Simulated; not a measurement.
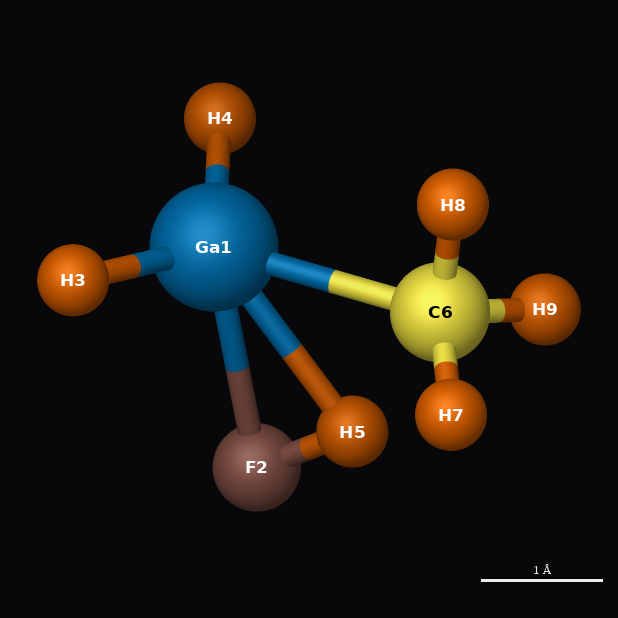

(Drawn from a calculation with the program.)

Geometry: start.

### What is the dihedral angle C6–Ga1–H5–F2?

180° in size, that is anti.

Run time: the PBE0-D4/def2-SVP run behind this (9 atoms in its input) took 44 s on 4 threads of Arm Neoverse V1. The host was shared, and the program was a development build.
